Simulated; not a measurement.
## YAgPd in the AlB2 type: lattice stability ahead of a resistivity run

Question: is the lattice of YAgPd in the AlB2 type stable, and if so, what are its coupling constant and resistivity?

Main program and level: unnamed code; DFT PBE, scalar-relativistic, plane waves, PAW; PAW set soft_1.

The structure was built from a prototype and need not be the compound's stable phase.

## Step 1: The starting structure

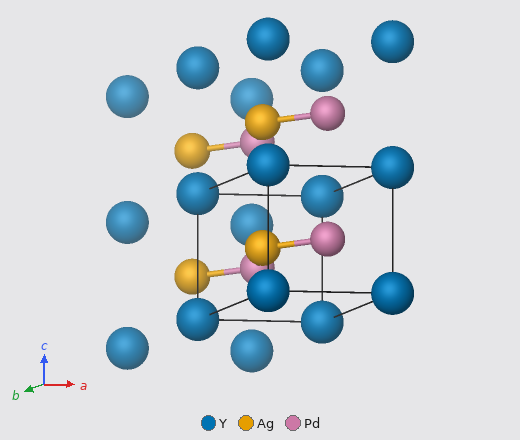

Start, viewed from a free direction; yttrium blue, silver orange, palladium pink. 1×2×2 cells are drawn. Some periodic images of atoms are drawn too.

Structure file:

```
Y Ag Pd
1.0
     4.14802    0.00000    0.00000
    -2.07401    3.59229    0.00000
     0.00000    0.00000    4.35542
Y Ag Pd
1 1 1
Cartesian
  0.0000 0.0000 0.0000
  0.0000 2.3949 2.1777
  2.0740 1.1974 2.1777
```

## Step 2: Rough relaxation

Large forces or a large pressure at the start call for a first relaxation with loose thresholds.

Contents of input.yaml:

```yaml
crystal:
  lattice:
    - [4.14802, 0.0, 0.0]
    - [-2.07401, 3.59229, 0.0]
    - [0.0, 0.0, 4.35542]
  atoms:
    - { symbol: "Y", position: [0.0, 0.0, 0.0] }
    - { symbol: Ag, position: [0.33333333, 0.66666667, 0.5] }
    - { symbol: Pd, position: [0.66666667, 0.33333333, 0.5] }
kpoints:
  mp_grid: { grid: [6, 6, 6] }
hamiltonian:
  xc: pbe
  pseudopotentials: { kind: paw, paw: { folder: soft_1 } }
scf:
  occupations: { method: gaussian, width: 0.1 }
output:
  forces: true
  stress: true
  eigenvalues: true
relax:
  adjacent_minimum: "off"
  f_tol: 0.05
  max_steps: 80
  cell: { stress_tol: 0.5 }
```

Command:

```bash
dft run input.yaml --threads 4 --pin off --max-ram 12288MiB --backend cpu --events-out ev --progress --plain --runs-dir out
```

Numbers of over 12 decimals in the logs are rounded to 6 here.

The log of the run:

```text
The last accepted step is kept in <dir> (removed where the run ends without a failure and the disk answers)
Engine: dft, x86_64-unknown-linux-gnu
Pseudopotentials: kind: paw
Pseudopotential: Y, paw, valence charge 11, recommended cutoff 420 eV (normal), soft_1/Y.paw
Pseudopotential: Ag, paw, valence charge 19, recommended cutoff 420 eV (normal), soft_1/Ag.paw
Pseudopotential: Pd, paw, valence charge 18, recommended cutoff 420 eV (normal), soft_1/Pd.paw
Functional definition: PBE
  parameter kappa = 0.804
  parameter beta = 0.066725
  exchange = pbe_x(kappa = kappa, mu = beta*pi^2/3)
  correlation = pbe_c(beta = beta)
Crystal: 3 atoms, lattice volume = 64.900 Å³
Basis set: ecut = 420 eV, 1245 PW (Γ), exchange–correlation on 60×60×60 points (8 copies of the dense FFT grid, shifted against one another)
Bands: 29, of which v1, the nominal top of the filled ones, is band 24 counted from 1 (23 counted from 0)
Symmetry: 12 space group operations
Space group: P-6m2 (ITA 187), of the structure as read, at distance tolerance 4.0e-5 Å
k-points: 28 of 216 (time reversal used)
Non-local potential: Y, projectors of the file, l = 0: 3, l = 1: 2, l = 2: 2, l = 3: 1
Non-local potential: Ag, projectors of the file, l = 0: 3, l = 1: 2, l = 2: 2, l = 3: 1
Non-local potential: Pd, projectors of the file, l = 0: 2, l = 1: 2, l = 2: 2, l = 3: 1
PAW form: soft (Blöchl's): semilocal exchange-correlation on the pseudo side does not see the compensation charge
PAW one-centre angular grid: Y, 590 points (default); XC on 64 Gauss nodes
PAW one-centre angular grid: Ag, 590 points (default); XC on 64 Gauss nodes
PAW one-centre angular grid: Pd, 590 points (default); XC on 64 Gauss nodes
Initial density: superposition of atomic densities (chi_scale 0.1, normalization cell, long waves kept (reshape's long-wave potential 0.00 eV rms))
Initial wavefunctions: pseudopotential atomic-orbital guess
Functional: x = pbe(κ = 0.804, μ = 0.219515), c = pbe(β = 0.066725)
SCF iter   1: F=—  HF=-18425.406531 eV  |F-HF|=—  |Δ(HF+E_count)|=         —  Δρ=3.65e-1  dr2=1.75e2  ethr=3.10e-3  ⟨swp⟩=4.8  Hψ=2735  notcnv=0
preconditioner: auto → Kerker (q_TF=auto, 2.595 Å⁻¹)  [metal: Δε(μ)=0.002 eV  Ē_g=4.578 eV  σ=0.100 eV  W_gap=0.01  n_scr=20 (ndim 8)  ℏωp=22.6 eV  f_vac=0.000  D(μ)=5.16/eV (n_scr^D=70)]
SCF iter   2: F=—  HF=-18415.733708 eV  |F-HF|=—  |Δ(HF+E_count)|=    9.67e0  Δρ=1.67e-1  dr2=4.00e1  ethr=3.10e-3  ⟨swp⟩=3.0  Hψ=1898  notcnv=0  defer=4
SCF iter   3: F=—  HF=-18413.047467 eV  |F-HF|=—  |Δ(HF+E_count)|=    2.69e0  Δρ=3.78e-2  dr2=2.16e0  ethr=3.10e-3  ⟨swp⟩=2.5  Hψ=1442  notcnv=0  defer=8
SCF iter   4: F=—  HF=-18412.687277 eV  |F-HF|=—  |Δ(HF+E_count)|=   3.60e-1  Δρ=1.94e-2  dr2=4.42e-1  ethr=3.10e-3  ⟨swp⟩=2.9  Hψ=1674  notcnv=0  defer=14
SCF iter   5: F=—  HF=-18412.637326 eV  |F-HF|=—  |Δ(HF+E_count)|=   5.00e-2  Δρ=7.27e-3  dr2=9.12e-2  ethr=9.21e-4  ⟨swp⟩=2.0  Hψ=978  notcnv=0  defer=16
SCF iter   6: F=—  HF=-18412.618472 eV  |F-HF|=—  |Δ(HF+E_count)|=   1.89e-2  Δρ=1.44e-3  dr2=2.42e-3  ethr=1.90e-4  ⟨swp⟩=2.1  Hψ=1125  notcnv=0  defer=16
SCF iter   7: F=—  HF=-18412.618215 eV  |F-HF|=—  |Δ(HF+E_count)|=   2.56e-4  Δρ=4.97e-4  dr2=1.80e-4  ethr=5.05e-6  ⟨swp⟩=2.2  Hψ=1295  notcnv=0  defer=15
SCF iter   8: F=—  HF=-18412.618214 eV  |F-HF|=—  |Δ(HF+E_count)|=   1.36e-6  Δρ=2.08e-4  dr2=3.13e-5  ethr=3.74e-7  ⟨swp⟩=2.2  Hψ=1226  notcnv=0  defer=15
SCF iter   9: F=—  HF=-18412.618208 eV  |F-HF|=—  |Δ(HF+E_count)|=   6.30e-6  Δρ=6.27e-5  dr2=6.08e-6  ethr=6.52e-8  ⟨swp⟩=2.2  Hψ=1371  notcnv=0  defer=16
SCF iter  10: F=—  HF=-18412.618207 eV  |F-HF|=—  |Δ(HF+E_count)|=   1.10e-6  Δρ=1.04e-5  dr2=1.30e-7  ethr=1.27e-8  ⟨swp⟩=2.2  Hψ=1085  notcnv=0  defer=16
SCF iter  11: F=-18412.618207 eV  HF=-18412.618207 eV  |F-HF|=4.35e-9  |Δ(HF+E_count)|=  2.62e-10  Δρ=2.59e-6  dr2=8.71e-9  ethr=2.08e-10  ⟨swp⟩=7.2  Hψ=3018  notcnv=0
SCF 1 converged in 11 iterations: F = -18412.618207 eV  dr2 = 8.71e-9
  greatest PAW one-centre occupation: 1.002 electrons in one spin orbital (limit 2), on the Ag atom at site 1 (counted from 0), in its partial waves of l = 0
relax step   1: F+E_penalty+E_count = -18412.61820658 eV  Δ(F+E_penalty+E_count) = +0.000e0 eV  max|allowed force component| = 3.701e-17 eV/Å  Δτ_max = 0.0000 Å  P = +11.481 GPa  Ω = 64.900 Å³  (11 SCF iters, dr2 threshold 1.00e-7 eV, accepted)
Crystal: 3 atoms, lattice volume = 68.805 Å³
Basis set: ecut = 420 eV, 1329 PW (Γ), exchange–correlation on 60×60×60 points (8 copies of the dense FFT grid, shifted against one another)
Initial density: handed on by an earlier stage of this run
Initial wavefunctions: those handed on with the density
iter 1 solved again at ethr=3.85e-4 eV; its pass at ethr=3.10e-3 eV (dr2=1.85e-1 eV) is discarded
SCF iter   1: F=—  HF=-18413.292627 eV  |F-HF|=—  |Δ(HF+E_count)|=         —  Δρ=1.15e-2  dr2=1.86e-1  ethr=3.85e-4  ⟨swp⟩=1.0  Hψ=4320  notcnv=0
preconditioner: auto → Resta (q_TF=auto, 2.569 Å⁻¹)  ε∞=7.4  [insulator: Δε(μ)=0.225 eV  Ē_g=9.715 eV  σ=0.100 eV  W_gap=0.52  n_scr=20 (ndim 8)  ℏωp=24.5 eV  f_vac=0.000  D(μ)=2.04/eV (n_scr^D=20)  ε∞_Penn≈7.4]
SCF iter   2: F=—  HF=-18413.266610 eV  |F-HF|=—  |Δ(HF+E_count)|=   2.60e-2  Δρ=4.99e-3  dr2=3.81e-2  ethr=3.85e-4  ⟨swp⟩=1.2  Hψ=818  notcnv=0
SCF iter   3: F=—  HF=-18413.258988 eV  |F-HF|=—  |Δ(HF+E_count)|=   7.62e-3  Δρ=1.15e-3  dr2=2.17e-3  ethr=7.93e-5  ⟨swp⟩=1.8  Hψ=946  notcnv=0
SCF iter   4: F=—  HF=-18413.258629 eV  |F-HF|=—  |Δ(HF+E_count)|=   3.59e-4  Δρ=3.19e-4  dr2=6.31e-5  ethr=4.52e-6  ⟨swp⟩=2.0  Hψ=1074  notcnv=0
SCF iter   5: F=—  HF=-18413.258653 eV  |F-HF|=—  |Δ(HF+E_count)|=   2.32e-5  Δρ=9.61e-5  dr2=6.51e-6  ethr=1.31e-7  ⟨swp⟩=2.1  Hψ=1197  notcnv=0
SCF iter   6: F=—  HF=-18413.258652 eV  |F-HF|=—  |Δ(HF+E_count)|=   5.10e-7  Δρ=3.30e-5  dr2=8.89e-7  ethr=1.36e-8  ⟨swp⟩=2.0  Hψ=1426  notcnv=0
SCF iter   7: F=-18413.258652 eV  HF=-18413.258652 eV  |F-HF|=8.07e-8  |Δ(HF+E_count)|=   4.20e-8  Δρ=9.29e-6  dr2=9.96e-8  ethr=6.25e-10  ⟨swp⟩=5.1  Hψ=3101  notcnv=0
SCF 2 converged in 7 iterations: F = -18413.258652 eV  dr2 = 9.96e-8
relax step   2: F+E_penalty+E_count = -18413.25865195 eV  Δ(F+E_penalty+E_count) = -6.404e-1 eV  max|allowed force component| = 9.406e-17 eV/Å  Δτ_max = 0.0000 Å  P = +1.397 GPa  Ω = 68.805 Å³  energy of the carried Pulay correction = -1.325e-3 eV  (7 SCF iters, dr2 threshold 3.00e-7 eV, accepted)
Crystal: 3 atoms, lattice volume = 67.742 Å³
Basis set: ecut = 420 eV, 1339 PW (Γ), exchange–correlation on 60×60×60 points (8 copies of the dense FFT grid, shifted against one another)
iter 1 solved again at ethr=6.63e-5 eV; its pass at ethr=3.10e-3 eV (dr2=3.18e-2 eV) is discarded
SCF iter   1: F=—  HF=-18413.498092 eV  |F-HF|=—  |Δ(HF+E_count)|=         —  Δρ=5.37e-3  dr2=3.15e-2  ethr=6.63e-5  ⟨swp⟩=1.1  Hψ=3874  notcnv=0
preconditioner: auto → Kerker (q_TF=auto, 2.576 Å⁻¹)  [metal: Δε(μ)=0.103 eV  Ē_g=9.541 eV  σ=0.100 eV  W_gap=0.46  n_scr=20 (ndim 8)  ℏωp=24.7 eV  f_vac=0.000  D(μ)=1.97/eV (n_scr^D=20)]
SCF iter   2: F=—  HF=-18413.494707 eV  |F-HF|=—  |Δ(HF+E_count)|=   3.39e-3  Δρ=2.65e-3  dr2=8.21e-3  ethr=6.55e-5  ⟨swp⟩=1.0  Hψ=812  notcnv=0
SCF iter   3: F=—  HF=-18413.493546 eV  |F-HF|=—  |Δ(HF+E_count)|=   1.16e-3  Δρ=6.95e-4  dr2=7.35e-4  ethr=1.71e-5  ⟨swp⟩=1.6  Hψ=846  notcnv=0
SCF iter   4: F=—  HF=-18413.493478 eV  |F-HF|=—  |Δ(HF+E_count)|=   6.81e-5  Δρ=1.96e-4  dr2=4.25e-5  ethr=1.53e-6  ⟨swp⟩=2.0  Hψ=1026  notcnv=0
SCF iter   5: F=—  HF=-18413.493444 eV  |F-HF|=—  |Δ(HF+E_count)|=   3.36e-5  Δρ=5.30e-5  dr2=3.64e-6  ethr=8.85e-8  ⟨swp⟩=2.1  Hψ=1121  notcnv=0
SCF iter   6: F=-18413.493443 eV  HF=-18413.493443 eV  |F-HF|=1.37e-7  |Δ(HF+E_count)|=   7.21e-7  Δρ=1.56e-5  dr2=2.13e-7  ethr=6.25e-10  ⟨swp⟩=3.7  Hψ=3272  notcnv=0
SCF 3 converged in 6 iterations: F = -18413.493443 eV  dr2 = 2.13e-7
relax step   3: F+E_penalty+E_count = -18413.49344317 eV  Δ(F+E_penalty+E_count) = -2.348e-1 eV  max|allowed force component| = 2.930e-17 eV/Å  Δτ_max = 0.0000 Å  P = +0.431 GPa  Ω = 67.742 Å³  energy of the carried Pulay correction = -1.128e-3 eV  (6 SCF iters, dr2 threshold 3.00e-7 eV, accepted)
[...]
relax step   4: F+E_penalty+E_count = -18413.62658497 eV  Δ(F+E_penalty+E_count) = -1.331e-1 eV  max|allowed force component| = 5.715e-17 eV/Å  Δτ_max = 0.0000 Å  P = +0.505 GPa  Ω = 66.176 Å³  energy of the carried Pulay correction = -7.646e-4 eV  (6 SCF iters, dr2 threshold 3.00e-7 eV, accepted)
[...]
relax step   5: F+E_penalty+E_count = -18413.73378984 eV  Δ(F+E_penalty+E_count) = -1.072e-1 eV  max|allowed force component| = 5.397e-17 eV/Å  Δτ_max = 0.0000 Å  P = +0.489 GPa  Ω = 64.582 Å³  energy of the carried Pulay correction = -3.839e-4 eV  (6 SCF iters, dr2 threshold 3.00e-7 eV, accepted)
[...]
relax step   6: F+E_penalty+E_count = -18413.76542440 eV  Δ(F+E_penalty+E_count) = -3.163e-2 eV  max|allowed force component| = 2.467e-17 eV/Å  Δτ_max = 0.0000 Å  P = +0.485 GPa  Ω = 62.934 Å³  energy of the carried Pulay correction = +3.113e-5 eV  (6 SCF iters, dr2 threshold 3.00e-7 eV, accepted)
[...]
relax step   7: F+E_penalty+E_count = -18413.77129405 eV  Δ(F+E_penalty+E_count) = -5.870e-3 eV  max|allowed force component| = 2.776e-17 eV/Å  Δτ_max = 0.0000 Å  P = +0.042 GPa  Ω = 63.749 Å³  energy of the carried Pulay correction = -1.950e-4 eV  (7 SCF iters, dr2 threshold 3.00e-7 eV, accepted)
Basis set: ecut = 420 eV, 1277 PW (Γ), exchange–correlation on 64×64×48 points (8 copies of the dense FFT grid, shifted against one another)
Initial wavefunctions: pseudopotential atomic-orbital guess (no wavefunctions were taken with the density)
iter 1 solved again at ethr=5.03e-8 eV; its pass at ethr=3.10e-3 eV (dr2=2.41e-5 eV) is discarded
SCF iter   1: F=—  HF=-18413.776371 eV  |F-HF|=—  |Δ(HF+E_count)|=         —  Δρ=4.87e-4  dr2=1.93e-5  ethr=5.03e-8  ⟨swp⟩=3.0  Hψ=4909  notcnv=0
preconditioner: auto → Kerker (q_TF=auto, 2.602 Å⁻¹)  [metal: Δε(μ)=0.027 eV  Ē_g=9.724 eV  σ=0.100 eV  W_gap=0.15  n_scr=20 (ndim 8)  ℏωp=25.5 eV  f_vac=0.000  D(μ)=2.22/eV (n_scr^D=20)]
SCF iter   2: F=—  HF=-18413.776551 eV  |F-HF|=—  |Δ(HF+E_count)|=   1.80e-4  Δρ=2.38e-4  dr2=3.93e-6  ethr=4.02e-8  ⟨swp⟩=2.0  Hψ=1449  notcnv=0
SCF iter   3: F=—  HF=-18413.776599 eV  |F-HF|=—  |Δ(HF+E_count)|=   4.73e-5  Δρ=5.58e-5  dr2=4.82e-7  ethr=8.19e-9  ⟨swp⟩=2.1  Hψ=1070  notcnv=0
SCF iter   4: F=—  HF=-18413.776601 eV  |F-HF|=—  |Δ(HF+E_count)|=   2.27e-6  Δρ=3.78e-6  dr2=6.69e-9  ethr=1.00e-9  ⟨swp⟩=2.0  Hψ=1073  notcnv=0
iter 5 did not close the SCF: its close was put off for the readings that it lacked (scf_convergence_deferred on its scf_iter line)
SCF iter   5: F=-18413.776601 eV  HF=-18413.776601 eV  |F-HF|=7.28e-10  |Δ(HF+E_count)|=   4.17e-9  Δρ=1.66e-6  dr2=1.22e-9  ethr=1.39e-11  ⟨swp⟩=2.0  Hψ=1364  notcnv=0
SCF iter   6: F=-18413.776601 eV  HF=-18413.776601 eV  |F-HF|=1.09e-11  |Δ(HF+E_count)|=  1.93e-10  Δρ=3.26e-7  dr2=1.06e-10  ethr=2.54e-12  ⟨swp⟩=2.0  Hψ=2833  notcnv=0
SCF 8 converged in 6 iterations: F = -18413.776601 eV  dr2 = 1.06e-10
relax step   8: F+E_penalty+E_count = -18413.77660100 eV  Δ(F+E_penalty+E_count) = -5.307e-3 eV  max|allowed force component| = 2.930e-17 eV/Å  Δτ_max = 0.0000 Å  P = +0.221 GPa  Ω = 63.749 Å³  stress off target by 4.87e-1 GPa  SCF on the basis re-selected at this cell (its energy is not comparable with the rows above)  (6 SCF iters)
basis re-selected at this cell: Δ(F+E_penalty+E_count) = -5.307e-3 eV, ΔP = +0.179 GPa vs the last step (what re-selecting the basis moved, of the pressure what is left beyond the Pulay correction that the steps carried, after the strain that the cell walked since its last selection, with what the two solves' SCF thresholds leave and, on support functions, any second-order correction that the steps lacked; it is no measure of the basis error at this ecutwfc). The dense FFT grid was sized anew with the basis: this SCF ran on 32×32×24 points, the steps before it on 30×30×30, so part of this shift can come from that change (see relax.cell in the input reference). [rest of the remark cut]
SCF converged after 6 iterations
Free energy (F): -18413.776601 eV
Harris-Foulkes:  -18413.776601 eV  (|F-HF|=1.09e-11)
Internal energy: -18413.765526 eV  (E = F + TS)
E sigma→0 (E₀):  -18413.771064 eV
Entropy (-TS):   -0.011075 eV (-3.692 meV/atom)
Fermi energy:    14.172932 eV
--- Per-component energies (eV) ---
  E_band       = -613.667872
  E_kinetic    = 1233.880479
  E_local      = -5652.593746  (includes V_loc(G=0)·N_el)
  E_nonlocal   = 426.967868
  E_hartree    = 2463.836045
  E_xc         = -477.420009
  E_vxc        = -583.480895  (∫ρ·V_xc dr)
  E_paw        = -10582.005351  (= ΣΔE_a)
  E_vpaw       = -966.114681  (= ΣTr[D̂ρ^β])
  E_aug_tail   = 0.000630  (compensation charges beyond the density's cutoff)
  E_ewald      = -5826.431441
  E_smearing   = -0.011075  (= −TS)
  E_closure    = 0.000000  (closes the sum)
  Σ components = -18413.776601   (vs F -18413.776601, Δ=0.00e0)
--- Forces (eV/Å), atoms counted from 1 ---
  atom   1  Y      0.00000000     0.00000000     0.00000000
  atom   2  Ag     0.00000000    -0.00000000     0.00000000
  atom   3  Pd     0.00000000    -0.00000000     0.00000000
  max |Σ_I F_I| component: 2.31e-17 eV/Å
--- Stress (GPa, compression-positive) ---
        0.486897       0.000000       0.000000
        0.000000       0.486897       0.000000
        0.000000       0.000000      -0.310329
  P = ⅓ Tr σ = 0.2212 GPa (2.212 kbar)
--- Band table (eV; the first three rows and the last of 28) ---
  k-point 0: bands = [... 20 lower, 11.2497, 12.0795, 12.0795, 14.5204, 14.5204, 14.7076, 18.0949, 18.0949, ... 1 higher]
  k-point 1: bands = [... 20 lower, 11.5177, 11.9375, 11.9375, 15.1097, 15.1097, 15.1558, 17.4768, 17.4768, ... 1 higher]
  k-point 2: bands = [... 20 lower, 11.7127, 11.7127, 12.0582, 14.8630, 16.4045, 16.4045, 16.7932, 16.7932, ... 1 higher]
  k-point 27: bands = [... 20 lower, 11.8157, 12.4466, 12.6136, 13.5931, 14.6061, 14.8268, 15.4415, 18.1869, ... 1 higher]
--- Relaxed structure (7 steps of the walk, 7 accepted, 1 SCFs on fresh bases) ---
  F+E_penalty+E_count = -18413.77660100 eV   max|allowed force component| = 2.930e-17 eV/Å   (the final SCF, on the basis selected at the relaxed cell)
  cell:  # Å, volume = 63.7491 Å³
    - [4.636227, 0.0, 0.0]
    - [-2.318113, 4.015090, 0.0]
    - [0.0, 0.0, 3.424634]
  atoms:
    - { symbol: Y, position: [0, 0, 0.0] }
    - { symbol: Ag, position: [0.333333, 0.666667, 0.5] }
    - { symbol: Pd, position: [0.666667, 0.333333, 0.5] }
```

Elapsed: 14 s, on 4 threads of Intel Xeon Platinum 8375C at 2.90GHz (Ice Lake), shared host; peak memory 0.54 GiB.

Step by step:

```csv
step,energy less that of the first step (eV),largest force component (eV/Å),pressure (GPa),volume (Å³)
1,0.0000,0.0000,11.48,64.90
2,-0.6404,0.0000,1.40,68.81
3,-0.8752,0.0000,0.43,67.74
4,-1.0084,0.0000,0.50,66.18
5,-1.1156,0.0000,0.49,64.58
6,-1.1472,0.0000,0.49,62.93
7,-1.1531,0.0000,0.04,63.75
8*,-1.1584,0.0000,0.22,63.75
```

Relaxation steps marked * repeat the geometry before them on a plane-wave basis chosen anew for their cell, so energy and pressure can jump there.

The run keeps the 12 symmetry operations that it works with, so distortions that break them were not tested.

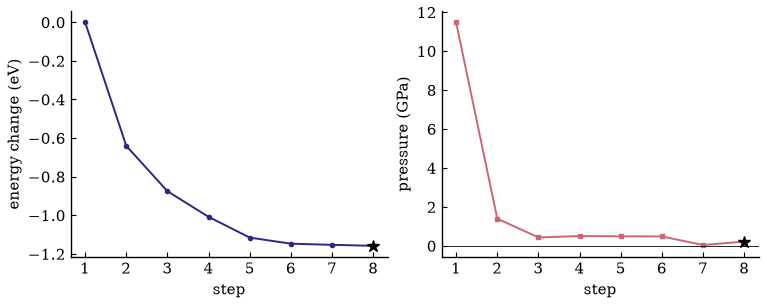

Energy and pressure along the relaxation. Stars mark steps on a basis chosen anew.

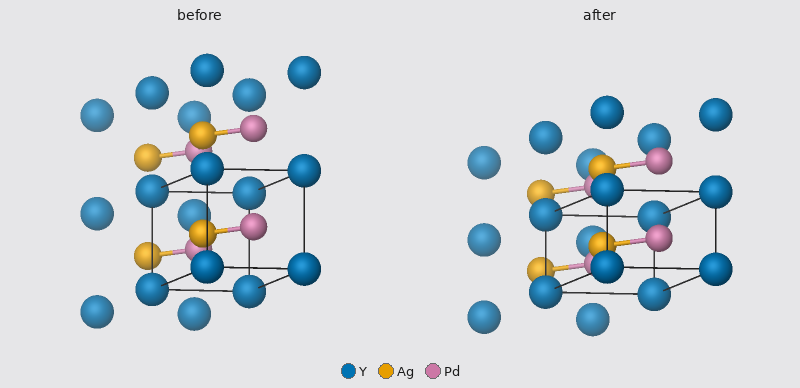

The structure before and after the relaxation, drawn at the same scale.

```csv
cell as run,before,after,change
a (Å),4.148,4.636,+11.8 %
b (Å),4.148,4.636,+11.8 %
c (Å),4.355,3.425,-21.4 %
volume (Å³/atom),21.63,21.25,-1.8 %
```

Final coordinates:

```xyz
3
Lattice="4.6362 0.0000 0.0000 -2.3181 4.0151 0.0000 0.0000 0.0000 3.4246" Properties=species:S:1:pos:R:3 pbc="T T T"
Y     0.0000    0.0000    0.0000
Ag    0.0000    2.6767    1.7123
Pd    2.3181    1.3384    1.7123
```

Numbers from this step:

* pressure: 0.2212 GPa
* volume per atom: 21.25 Å³/atom
* metallic on mesh: yes
* gap on the k-mesh: 0 eV

The largest force is now zero by symmetry and the largest stress component 0.49 GPa.

## Step 3: Relaxation

Lattice constant and positions set the bands and the force constants, so the cell is relaxed first.

input.yaml, the sections that differ from step 2:

```yaml
crystal:
  lattice:
    - [4.6362267002, 0.0, 0.0]
    - [-2.3181133501, 4.0150901001, 0.0]
    - [0.0, 0.0, 3.4246336168]
  atoms:
    - { symbol: "Y", position: [0.0, 0.0, 0.0] }
    - { symbol: Ag, position: [0.3333333333, 0.6666666667, 0.5] }
    - { symbol: Pd, position: [0.6666666667, 0.3333333333, 0.5] }
kpoints:
  mp_grid: { grid: [9, 9, 8] }
relax:
  adjacent_minimum: "off"
  f_tol: 0.005
  max_steps: 80
  cell: { stress_tol: 0.05 }
# hamiltonian, scf, output: as in step 2
```

The log of the run:

```text
[the first part of the log is left out]
  E_vxc        = -583.466338  (∫ρ·V_xc dr)
  E_paw        = -10581.987995  (= ΣΔE_a)
  E_vpaw       = -966.077426  (= ΣTr[D̂ρ^β])
  E_aug_tail   = 0.000627  (compensation charges beyond the density's cutoff)
  E_ewald      = -5831.081504
  E_smearing   = -0.006913  (= −TS)
  E_closure    = -0.000000  (closes the sum)
  Σ components = -18413.790497   (vs F -18413.790497, Δ=0.00e0)
[...]
--- Stress (GPa, compression-positive) ---
        0.014118       0.000000       0.000000
        0.000000       0.014118       0.000000
        0.000000       0.000000       0.012549
  P = ⅓ Tr σ = 0.0136 GPa (0.136 kbar)
--- Band table (eV; the first three rows and the last of 60) ---
[...]
--- Relaxed structure (3 steps of the walk, 3 accepted, 1 SCFs on fresh bases) ---
[...]
cell:  # Å, volume = 63.6868 Å³
    - [4.644038, 0.0, 0.0]
    - [-2.322019, 4.021855, 0.0]
    - [0.0, 0.0, 3.409789]
  atoms:
    - { symbol: Y, position: [0, 0, 0.0] }
    - { symbol: Ag, position: [0.333333, 0.666667, 0.5] }
    - { symbol: Pd, position: [0.666667, 0.333333, 0.5] }
```

It took 12 s on 4 threads; peak memory 0.59 GiB.

Step by step:

```csv
step,energy less that of the first step (eV),largest force component (eV/Å),pressure (GPa),volume (Å³)
1,0.0000,0.0000,0.08,63.75
2,-0.0004,0.0000,-0.06,63.71
3,-0.0004,0.0000,0.01,63.69
4,-0.0004,0.0000,0.01,63.69
```

The log counts 1 steps on a newly chosen plane-wave basis, not all of them marked here; energy and pressure can jump at such steps.

```csv
"conventional cell, symmetrised",before,after,change
a (Å),4.636,4.644,+0.2 %
b (Å),4.636,4.644,+0.2 %
c (Å),3.425,3.410,-0.4 %
volume (Å³/atom),21.25,21.23,-0.1 %
```

The relaxed structure:

```
Y Ag Pd
1.0
     4.64404    0.00000    0.00000
    -2.32202    4.02186    0.00000
     0.00000    0.00000    3.40979
Y Ag Pd
1 1 1
Direct
  0.00000 0.00000 0.00000
  0.33333 0.66667 0.50000
  0.66667 0.33333 0.50000
```

This step gave:

```
pressure        : 0.01360 GPa
volume per atom : 21.23 Å³/atom
```

The largest force is now zero by symmetry and the largest stress component 0.014 GPa.

(Continued in part 2 of 3.)

[Logs are printed without paths, hosts, clocks, repeated set-up lines and the standing remarks that a program may print on its own settings, such as how far it seeks lower states.]

[Hosts, paths, dates, database ids (printed as entryN), source tags and the programs' standing remarks are cut or masked in the printed files.]
